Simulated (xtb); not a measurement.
## Frequency calculation, with input and output: Ge4H10 (part 1 of 2)

System: Ge4H10.
Method: GFN2-xTB (xtb 6.7.1).

The geometry was optimised with GFN2-xTB.

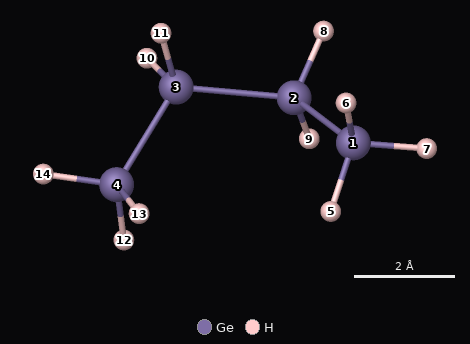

The structure (ball-and-stick view, seen at a tilt; atoms are numbered from 1 in the order of the input). Sticks mark near contacts.

The input (coord):
```
$coord
     -3.307946683896      3.600287315376     -0.502440382015  ge
     -1.289114470436      1.012534154836      2.569139358212  ge
      2.545291014520     -1.047720855276      1.308162909772  ge
      2.365672546374     -3.573774457847     -2.405640253910  ge
     -4.027516597631      2.174715721481     -2.847193660190  h
     -1.686127031959      5.738436836345     -1.417672538694  h
     -5.702985574247      4.805913685626      0.411450069115  h
     -0.816210507748      2.539829706020      4.941501535068  h
     -3.159111854321     -0.946110281555      3.493309919461  h
      3.545447463239     -2.616193538716      3.481631412011  h
      4.612178963329      0.905575656182      0.991973934600  h
      0.505256073941     -5.706349286749     -2.230519333941  h
      1.579546478530     -2.106723375517     -4.702961406356  h
      4.835620180305     -4.780043334980     -3.090703768609  h
$end
```

File detailed.inp:
```
$hess
   sccacc=1
$end
```

Command:
```bash
xtb coord --gfn 2 -I detailed.inp --hess | tee coord.out
```

Output:
```
* xtb version 6.7.1
   ID    Z sym.   atoms
    1   32 ge     1-4
    2    1 h      5-14

           -------------------------------------------------
          |                Calculation Setup                |
           -------------------------------------------------

          program call               : xtb coord --gfn 2 -I detailed.inp --hess
          coordinate file            : coord
          omp threads                :                     1

           -------------------------------------------------
          |                 G F N 2 - x T B                 |
           -------------------------------------------------

      * Hamiltonian:
        H0-scaling (s, p, d)           1.850000    2.230000    2.230000
        zeta-weighting                 0.500000
      * Dispersion:
        s8                             2.700000
        a1                             0.520000
        a2                             5.000000
        s9                             5.000000
      * Repulsion:
        kExp                           1.500000    1.000000
        rExp                           1.000000
      * Coulomb:
        alpha                          2.000000
        third order                    shell-resolved
        anisotropic                    true
        a3                             3.000000
        a5                             4.000000
        cn-shift                       1.200000
        cn-exp                         4.000000
        max-rad                        5.000000

          ...................................................
          :                      SETUP                      :
          :.................................................:
          :  # basis functions                  50          :
          :  # atomic orbitals                  46          :
          :  # shells                           22          :
          :  # electrons                        26          :
          :  max. iterations                   250          :
          :  Hamiltonian                  GFN2-xTB          :
          :  restarted?                      false          :
          :  GBSA solvation                  false          :
          :  PC potential                    false          :
          :  electronic temp.          300.0000000     K    :
          :  accuracy                    1.0000000          :
          :  -> integral cutoff          0.2500000E+02      :
          :  -> integral neglect         0.1000000E-07      :
          :  -> SCF convergence          0.1000000E-05 Eh   :
          :  -> wf. convergence          0.1000000E-03 e    :
          :  Broyden damping             0.4000000          :
          :  net charge                          0          :
          :  unpaired electrons                  0          :
          ...................................................

 iter      E             dE          RMSdq      gap      omega  full diag
   1    -12.8679076 -0.128679E+02  0.579E+00    5.51       0.0  T
   2    -12.8762591 -0.835153E-02  0.362E+00    5.40       1.0  T
   3    -12.8559656  0.202935E-01  0.228E+00    5.41       1.0  T
   4    -12.8773242 -0.213586E-01  0.563E-01    5.37       1.0  T
   5    -12.8788091 -0.148488E-02  0.391E-01    5.36       1.0  T
   6    -12.8790988 -0.289705E-03  0.327E-02    5.34       1.0  T
   7    -12.8790955  0.328790E-05  0.391E-02    5.34       1.0  T
   8    -12.8790983 -0.284090E-05  0.127E-02    5.34       2.1  T
   9    -12.8790990 -0.700641E-06  0.216E-03    5.34      12.4  T
  10    -12.8790990 -0.443878E-08  0.372E-04    5.34      71.8  T
  11    -12.8790990 -0.947828E-10  0.303E-04    5.34      88.1  T

   *** convergence criteria satisfied after 11 iterations ***

         #    Occupation            Energy/Eh            Energy/eV
      -------------------------------------------------------------
         1        2.0000           -0.6396241             -17.4051
       ...           ...                  ...                  ...
         7        2.0000           -0.4472492             -12.1703
         8        2.0000           -0.4453369             -12.1182
         9        2.0000           -0.4408629             -11.9965
        10        2.0000           -0.4394457             -11.9579
        11        2.0000           -0.4252309             -11.5711
        12        2.0000           -0.4106920             -11.1755
        13        2.0000           -0.3931861             -10.6991 (HOMO)
        14                         -0.1967907              -5.3549 (LUMO)
        15                         -0.1787267              -4.8634
        16                         -0.1780590              -4.8452
        17                         -0.1550751              -4.2198
        18                         -0.1430138              -3.8916
       ...                                ...                  ...
        46                          2.0000946              54.4253
      -------------------------------------------------------------
                  HL-Gap            0.1963955 Eh            5.3442 eV
             Fermi-level           -0.2949884 Eh           -8.0270 eV

 SCC (total)                   0 d,  0 h,  0 min,  0.021 sec
 SCC setup                      ...        0 min,  0.000 sec (  0.730%)
 Dispersion                     ...        0 min,  0.000 sec (  0.455%)
 classical contributions        ...        0 min,  0.000 sec (  0.144%)
 integral evaluation            ...        0 min,  0.003 sec ( 16.242%)
 iterations                     ...        0 min,  0.010 sec ( 47.763%)
 molecular gradient             ...        0 min,  0.007 sec ( 33.247%)
 printout                       ...        0 min,  0.000 sec (  1.298%)

         :::::::::::::::::::::::::::::::::::::::::::::::::::::
         ::                     SUMMARY                     ::
         :::::::::::::::::::::::::::::::::::::::::::::::::::::
         :: total energy             -12.808125610559 Eh    ::
         :: gradient norm              0.000067478987 Eh/a0 ::
         :: HOMO-LUMO gap              5.344192408512 eV    ::
         ::.................................................::
         :: SCC energy               -12.879063062913 Eh    ::
         :: -> isotropic ES           -0.007394123240 Eh    ::
         :: -> anisotropic ES          0.001936509001 Eh    ::
         :: -> anisotropic XC          0.003974714132 Eh    ::
         :: -> dispersion             -0.010164159574 Eh    ::
         :: repulsion energy           0.070937452353 Eh    ::
         :: add. restraining           0.000000000000 Eh    ::
         :: total charge               0.000000000000 e     ::
         :::::::::::::::::::::::::::::::::::::::::::::::::::::

           -------------------------------------------------
          |                Numerical Hessian                |
           -------------------------------------------------
step length          :   0.00500
SCC accuracy         :   1.00000
Hessian scale factor :   1.00000
frozen atoms in %    :   0.00000    0
RMS gradient         :   0.00007
estimated CPU  time      0.02 min

writing file <hessian>.

 projected vibrational frequencies (cm⁻¹)
eigval :       -0.00    -0.00    -0.00     0.00     0.00     0.00
eigval :        8.73    32.07    36.48    40.06    69.76   207.33
eigval :      242.00   262.18   269.85   293.97   375.26   382.16
eigval :      399.31   411.67   538.05   588.74   611.27   663.65
eigval :      788.78   791.54   853.34   862.76   863.75   866.30
eigval :      867.25   871.38  1835.16  1854.32  1911.98  1920.70
eigval :     1924.64  1926.09  2013.26  2014.45  2024.58  2026.16
           -------------------------------------------------
          |                Property Printout                |
           -------------------------------------------------

    * Orbital Energies and Occupations

         #    Occupation            Energy/Eh            Energy/eV
      -------------------------------------------------------------
         1        2.0000           -0.6396247             -17.4051
         2        2.0000           -0.6303650             -17.1531
         3        2.0000           -0.6135284             -16.6950
         4        2.0000           -0.5941113             -16.1666
         5        2.0000           -0.4528858             -12.3236
         6        2.0000           -0.4500667             -12.2469
         7        2.0000           -0.4472486             -12.1703
         8        2.0000           -0.4453362             -12.1182
         9        2.0000           -0.4408625             -11.9965
        10        2.0000           -0.4394454             -11.9579
        11        2.0000           -0.4252308             -11.5711
        12        2.0000           -0.4106917             -11.1755
        13        2.0000           -0.3931861             -10.6991 (HOMO)
        14                         -0.1967907              -5.3549 (LUMO)
        15                         -0.1787268              -4.8634
        16                         -0.1780591              -4.8452
        17                         -0.1550749              -4.2198
        18                         -0.1430135              -3.8916
        19                         -0.1356602              -3.6915
        20                         -0.1187022              -3.2301
        21                         -0.0867577              -2.3608
        22                         -0.0698088              -1.8996
        23                         -0.0652196              -1.7747
        24                         -0.0446590              -1.2152
       ...                                ...                  ...
        46                          2.0000941              54.4253
      -------------------------------------------------------------
                  HL-Gap            0.1963954 Eh            5.3442 eV
             Fermi-level           -0.2949884 Eh           -8.0270 eV

     #   Z          covCN         q      C6AA      α(0)
     1  32 ge       3.768     0.082   170.117    23.411
     2  32 ge       3.773     0.091   169.908    23.396
     3  32 ge       3.773     0.091   169.908    23.396
     4  32 ge       3.768     0.082   170.117    23.411
     5   1 h        0.938    -0.029     3.620     2.975
     6   1 h        0.938    -0.029     3.600     2.967
     7   1 h        0.938    -0.028     3.599     2.966
     8   1 h        0.935    -0.043     3.914     3.093
     9   1 h        0.935    -0.043     3.933     3.101
    10   1 h        0.935    -0.043     3.914     3.093
    11   1 h        0.935    -0.043     3.933     3.101
    12   1 h        0.938    -0.029     3.600     2.967
    13   1 h        0.938    -0.029     3.620     2.975
    14   1 h        0.938    -0.028     3.600     2.966

 Mol. C6AA /au·bohr⁶  :       5091.763524
 Mol. C8AA /au·bohr⁸  :     321729.309796
 Mol. α(0) /au        :        123.817588

Wiberg/Mayer (AO) data.
largest (>0.10) Wiberg bond orders for each atom

 ---------------------------------------------------------------------------
     #   Z sym  total        # sym  WBO       # sym  WBO       # sym  WBO
```

Cost: the xtb run behind this (14 atoms in its input) needed 1.2 s of wall time on one thread of Intel Xeon at 2.7 GHz. The host was shared with other jobs.
